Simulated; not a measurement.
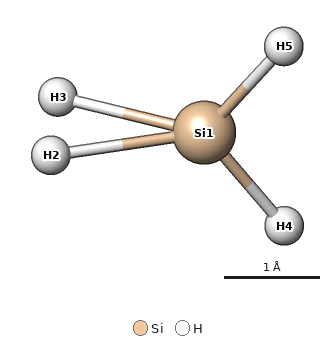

Fig. 1: The starting structure (ball-and-stick view, seen at a tilt; atoms are numbered from 1 in the order of the input). Bond lengths as drawn: H–Si 1.46 to 1.66 Å.

**Run report: SiH$_{4}$, geometry relaxation**

- system: SiH$_{4}$
- method: RKS CAM-B3LYP/def2-SVP

The input holds or restrains some coordinates. It belongs to a series of runs on one base structure; here: pulled along the bonds that form and break, towards end B. Figures and captions count atoms from 1; the log counts them from 0 in places.

Input
```yaml
crystal:
  periodic: [false, false, false]
  atoms:
    - { symbol: Si, position_ang: [0.0, 0.0, 0.0] }
    - { symbol: H, position_ang: [0.9994, 0.0, 1.3254] }
    - { symbol: H, position_ang: [1.5827, 0.0, 0.5009] }
    - { symbol: H, position_ang: [-0.6877, 1.1914, -0.4862] }
    - { symbol: H, position_ang: [-0.6877, -1.1914, -0.4862] }
basis:
  gaussian: { orbitals: def2-SVP }
hamiltonian:
  xc: cam_b3lyp
relax:
  f_tol: 0.15
  max_steps: 25
  restrain:
    - { distance: [1, 2], at: 0.66, k: 30.0 }
    - { distance: [0, 1], at: 2.66, k: 30.0 }
    - { distance: [0, 2], at: 2.66, k: 30.0 }
```

Machine: 1 thread of Intel Xeon (Sapphire Rapids), 32 GiB of memory available, shared host.

Launch command:
```bash
dft run input.yaml --threads 1 --pin off --max-ram 2048MiB --backend cpu --events-out ev --progress --plain --runs-dir out
```

What the program printed
```
The last accepted step is kept in [file] (removed where the run ends without a failure and the disk answers)
Engine: dft, x86_64-unknown-linux-gnu
Functional definition: CAM-B3LYP
  parameter alpha = 0.19
  parameter beta = 0.46
  parameter omega = 0.33/bohr
  parameter ac = 0.81
  exchange = (1 - alpha - beta)*b88_x + beta*b88_x_sr(omega) + alpha*exact_x + beta*exact_x_lr(omega)
  correlation = (1 - ac)*vwn5_c + ac*lyp_c
393 factors; integrals over basis functions are off by at most 3.3e-4 eV
174 factors; integrals over basis functions are off by at most 1.7e-6 eV
mean field evaluation 1: about -7936.0772 eV, gradient 5.1e0 eV
mean field evaluation 2: about -7936.1858 eV, gradient 2.5e0 eV
mean field evaluation 4: about -7936.2120 eV, gradient 2.7e-2 eV
mean field evaluation 8: about -7936.2110 eV, gradient 3.2e-4 eV
mean field -7936.21104518 eV, -291.6503765535 hartree, gradient 4.0e-5 eV, S^2 0.000000; 0 other end points of the search recorded, 0 dependent functions left out
the calculation of the forces begins
reference -7936.21114131 eV, -291.6503800859 hartree; 9, 9 occupied and 29, 29 virtual orbitals, 393 factors
relax step   1: F+E_penalty+E_count = -7936.21104518 eV  Δ(F+E_penalty+E_count) = +0.000e0 eV  max|allowed force component| = 2.977e0 eV/Å  E_restraint = 31.83604869 eV  max|allowed force component, restraints' pulls added| = 4.467e1 eV/Å  Δτ_max = 0.0000 Å  (21 SCF iters, accepted)
  distance H 1 - H 2 = 1.0100 Å
  distance Si 0 - H 1 = 1.6600 Å
  distance Si 0 - H 2 = 1.6601 Å
these checks for a lower state are left out or cut short: starts, cluster_reference, orbital_swaps, neighbouring_geometries, increment
393 factors; integrals over basis functions are off by at most 4.3e-4 eV
174 factors; integrals over basis functions are off by at most 2.0e-6 eV
mean field evaluation 16: about -7935.0333 eV, gradient 6.3e-6 eV
mean field -7935.03329092 eV, -291.6070948827 hartree, gradient 5.8e-6 eV, S^2 0.000000; 0 other end points of the search recorded, 0 dependent functions left out
[... from here on the field's lines of each further geometry are left out, up to the last ...]
relax step   2: F+E_penalty+E_count = -7935.03329092 eV  Δ(F+E_penalty+E_count) = +1.178e0 eV  max|allowed force component| = 4.017e0 eV/Å  E_restraint = 17.18575473 eV  max|allowed force component, restraints' pulls added| = 3.010e1 eV/Å  Δτ_max = 0.1907 Å  (28 SCF iters, accepted)
relax step   3: F+E_penalty+E_count = -7934.41294910 eV  Δ(F+E_penalty+E_count) = +6.203e-1 eV  max|allowed force component| = 3.006e0 eV/Å  E_restraint = 7.45155322 eV  max|allowed force component, restraints' pulls added| = 2.023e1 eV/Å  Δτ_max = 0.2000 Å  (40 SCF iters, accepted)
relax step   4: F+E_penalty+E_count = -7934.75113833 eV  Δ(F+E_penalty+E_count) = -3.382e-1 eV  max|allowed force component| = 4.986e0 eV/Å  E_restraint = 1.60418595 eV  max|allowed force component, restraints' pulls added| = 1.100e1 eV/Å  Δτ_max = 0.1941 Å  (41 SCF iters, accepted)
relax step   5: F+E_penalty+E_count = -7935.89250971 eV  Δ(F+E_penalty+E_count) = -1.141e0 eV  max|allowed force component| = 3.598e0 eV/Å  E_restraint = 0.06853312 eV  max|allowed force component, restraints' pulls added| = 3.449e0 eV/Å  Δτ_max = 0.1945 Å  (29 SCF iters, accepted)
relax step   6: F+E_penalty+E_count = -7936.74564017 eV  Δ(F+E_penalty+E_count) = -8.531e-1 eV  max|allowed force component| = 1.698e0 eV/Å  E_restraint = 0.07425465 eV  max|allowed force component, restraints' pulls added| = 2.084e0 eV/Å  Δτ_max = 0.1944 Å  (28 SCF iters, accepted)
relax step   7: F+E_penalty+E_count = -7936.92395524 eV  Δ(F+E_penalty+E_count) = -1.783e-1 eV  max|allowed force component| = 3.312e0 eV/Å  E_restraint = 0.07297435 eV  max|allowed force component, restraints' pulls added| = 3.487e0 eV/Å  Δτ_max = 0.1947 Å  (27 SCF iters, accepted)
relax step   8: F+E_penalty+E_count = -7937.11419193 eV  Δ(F+E_penalty+E_count) = -1.902e-1 eV  max|allowed force component| = 1.466e0 eV/Å  E_restraint = 0.05892028 eV  max|allowed force component, restraints' pulls added| = 2.098e-1 eV/Å  Δτ_max = 0.0932 Å  (26 SCF iters, accepted)
relax step   9: F+E_penalty+E_count = -7937.14870497 eV  Δ(F+E_penalty+E_count) = -3.451e-2 eV  max|allowed force component| = 1.387e0 eV/Å  E_restraint = 0.06602976 eV  max|allowed force component, restraints' pulls added| = 2.603e-1 eV/Å  Δτ_max = 0.0914 Å  (23 SCF iters, accepted)
the calculation of the forces begins
reference -7937.14937699 eV, -291.6848596114 hartree; 9, 9 occupied and 29, 29 virtual orbitals, 393 factors
relax step  10: F+E_penalty+E_count = -7937.14927950 eV  Δ(F+E_penalty+E_count) = -5.745e-4 eV  max|allowed force component| = 1.532e0 eV/Å  E_restraint = 0.05823240 eV  max|allowed force component, restraints' pulls added| = 5.897e-2 eV/Å  Δτ_max = 0.0622 Å  (21 SCF iters, accepted)
  distance H 1 - H 2 = 0.7221 Å
  distance Si 0 - H 1 = 2.6573 Å
  distance Si 0 - H 2 = 2.6562 Å
393 factors; integrals over basis functions are off by at most 4.5e-4 eV
174 factors; integrals over basis functions are off by at most 3.0e-6 eV
mean field evaluation 96: about -7937.1493 eV, gradient 2.8e-5 eV
```

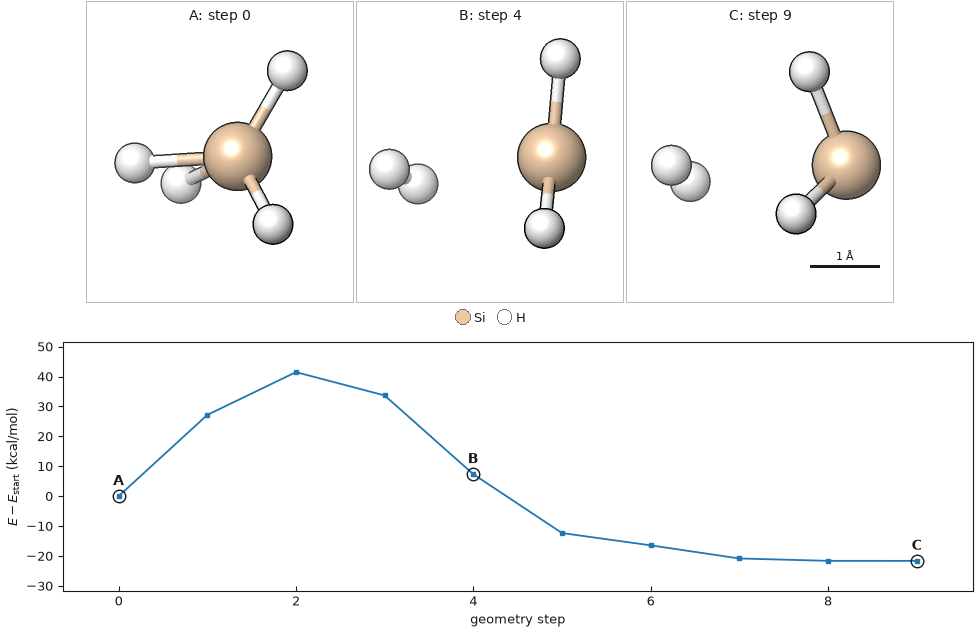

Fig. 2: Frames of the restrained relaxation (ball-and-stick view, seen at a tilt) above the curves, on which the letters mark them (the first geometry is step 0 here and step 1 in the log).

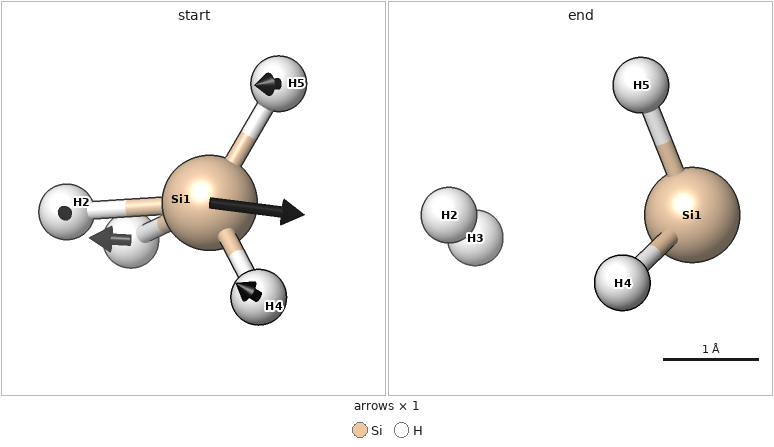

Fig. 3: Before (left) and after (right) the restrained relaxation, at one scale (ball-and-stick view, seen at a tilt). The black arrows give the displacements, at true length. The energy falls by 21.6 kcal/mol in 9 geometry steps. Largest force component: 3 eV/Å at the start, 1.5 eV/Å at the end. The atom that moves furthest after the best rigid fit is Si1 (1.02 Å). By element the largest moves are Si 1.02 Å, H 0.45 Å. Among the contacts that change: Si1–H2 1.660 → 2.657 Å, H2–H3 1.010 → 0.722 Å, Si1–H4 1.459 → 1.531 Å. New bonds form: H2–H3 (1.01 → 0.72 Å). Bonds break: Si1–H2 (1.66 → 2.66 Å), Si1–H3 (1.66 → 2.66 Å). Among the angles that change: H4–Si1–H5 109.5° → 92.3°. (Atoms are counted from 1 in the order of the input.)

```
mean field -7937.14927950 eV, -291.6848560285 hartree, gradient 4.4e-5 eV, S^2 0.000000; 1 other end points of the search recorded, 0 dependent functions left out
the calculation of the forces begins
reference -7937.14937699 eV, -291.6848596114 hartree; 9, 9 occupied and 29, 29 virtual orbitals, 393 factors
Total energy: -7937.14937699 eV, -291.6848596114 hartree
Atom 0 at    -0.109837     0.000000    -1.009010 Å, force     0.084893     0.000001     0.213350 eV/Å
Atom 1 at     1.147666     0.000004     1.331866 Å, force    -1.531545     0.000018     1.005975 eV/Å
Atom 2 at     1.730863    -0.000003     0.906009 Å, force     1.402705    -0.000018    -1.172920 eV/Å
Atom 3 at    -0.780996     1.103438    -0.187481 Å, force     0.021974    -0.056769    -0.023203 eV/Å
Atom 4 at    -0.780996    -1.103439    -0.187484 Å, force     0.021973     0.056768    -0.023202 eV/Å
Dipole moment:     0.012568    -0.000000     0.109088 e Å
```

Trajectory as extended XYZ (Å, eV, eV/Å), 10 frames, from step=1 to step=10
```
5
Properties=species:S:1:pos:R:3:forces:R:3 step=1 energy=-7936.21105
Si    0.0000    0.0000    0.0000    1.9970   0.0000   1.4117
H     0.9994    0.0000    1.3254   -2.8400   0.0000   0.8985
H     1.5827    0.0000    0.5009   -0.1000   0.0000  -2.9772
H    -0.6877    1.1914   -0.4862    0.4715   0.6657   0.3335
H    -0.6877   -1.1914   -0.4862    0.4715  -0.6657   0.3335
5
Properties=species:S:1:pos:R:3:forces:R:3 step=2 energy=-7935.03329
Si   -0.1557    0.0000   -0.1102    4.0174   0.0000   2.8392
H     1.0900    0.0000    1.3766   -1.8320   0.0000  -0.9978
H     1.6612    0.0000    0.5693   -1.5522   0.0000  -1.3950
H    -0.6944    1.2074   -0.4909   -0.3166   2.2367  -0.2231
H    -0.6944   -1.2074   -0.4909   -0.3166  -2.2367  -0.2231
5
Properties=species:S:1:pos:R:3:forces:R:3 step=3 energy=-7934.41295
Si   -0.2126    0.0000   -0.2384    3.0060   0.0000  -1.8927
H     1.2552    0.0000    1.3491   -1.8898   0.0000   2.1747
H     1.7100    0.0000    0.7632    0.2744   0.0000  -2.2946
H    -0.7730    1.2650   -0.5100   -0.6953   1.4232   1.0063
H    -0.7730   -1.2650   -0.5100   -0.6953  -1.4232   1.0063
5
Properties=species:S:1:pos:R:3:forces:R:3 step=4 energy=-7934.75114
Si   -0.3055    0.0000   -0.4088    4.9856   0.0000  -2.5190
H     1.3329    0.0000    1.4076   -0.7706   0.0000   2.2662
H     1.7688    0.0000    0.8367    1.0139   0.0000  -1.2864
H    -0.7947    1.2931   -0.4908   -2.6145   1.8398   0.7696
H    -0.7947   -1.2931   -0.4908   -2.6145  -1.8398   0.7696
5
Properties=species:S:1:pos:R:3:forces:R:3 step=5 energy=-7935.89251
Si   -0.2668    0.0000   -0.5994    3.5981   0.0000  -2.2232
H     1.3976    0.0000    1.4608   -1.7141   0.0000   2.5731
H     1.8457    0.0000    0.9254    1.7174   0.0000  -2.1573
H    -0.8849    1.3160   -0.4664   -1.8007   0.2653   0.9037
H    -0.8849   -1.3160   -0.4664   -1.8007  -0.2653   0.9037
5
Properties=species:S:1:pos:R:3:forces:R:3 step=6 energy=-7936.74564
Si   -0.1523    0.0000   -0.7565    0.9175   0.0000  -1.0689
H     1.3861    0.0000    1.4649   -1.5285   0.0000   1.6982
H     1.8979    0.0000    0.9687    1.4287   0.0000  -1.5156
H    -0.9625    1.2705   -0.4116   -0.4089  -0.7392   0.4431
H    -0.9625   -1.2705   -0.4116   -0.4089   0.7392   0.4431
5
Properties=species:S:1:pos:R:3:forces:R:3 step=7 energy=-7936.92396
Si   -0.0437    0.0000   -0.9129   -0.7594   0.0000   0.2293
H     1.3391    0.0000    1.4047   -3.3115   0.0000   2.5171
H     1.8828    0.0000    1.0007    3.1740   0.0000  -2.4878
H    -0.9858    1.1006   -0.3193    0.4485  -0.2835  -0.1293
H    -0.9858   -1.1006   -0.3193    0.4485   0.2835  -0.1293
5
Properties=species:S:1:pos:R:3:forces:R:3 step=8 energy=-7937.11419
Si   -0.0639    0.0000   -0.9261   -0.1098   0.0000  -0.0262
H     1.2565    0.0000    1.3824   -1.4656   0.0000   1.1269
H     1.8268    0.0000    0.9388    1.2825   0.0000  -1.1762
H    -0.9064    1.1048   -0.2706    0.1464  -0.0948   0.0377
H    -0.9064   -1.1048   -0.2706    0.1464   0.0948   0.0377
5
Properties=species:S:1:pos:R:3:forces:R:3 step=9 energy=-7937.14870
Si   -0.0797    0.0000   -0.9855   -0.0896   0.0000   0.2439
H     1.1883    0.0000    1.3519   -1.3870   0.0000   0.9520
H     1.7692    0.0000    0.9165    1.2245   0.0000  -1.0864
H    -0.8356    1.0909   -0.2145    0.1261  -0.0311  -0.0548
H    -0.8356   -1.0909   -0.2145    0.1261   0.0311  -0.0548
5
Properties=species:S:1:pos:R:3:forces:R:3 step=10 energy=-7937.14928
Si   -0.1098    0.0000   -1.0090    0.0849   0.0000   0.2134
H     1.1477    0.0000    1.3319   -1.5315   0.0000   1.0060
H     1.7309    0.0000    0.9060    1.4027   0.0000  -1.1729
H    -0.7810    1.1034   -0.1875    0.0220  -0.0568  -0.0232
H    -0.7810   -1.1034   -0.1875    0.0220   0.0568  -0.0232
```

Results in brief

- outcome: converged under the restraints of the input
- total energy: −7937.1494 eV
- mean-field energy: −7937.1494 eV
- largest force (length of the vector) at the end, held atoms and coordinates included: 1.832 eV/Å
- wall time: 5.1 s
- peak memory: 0.11 GiB
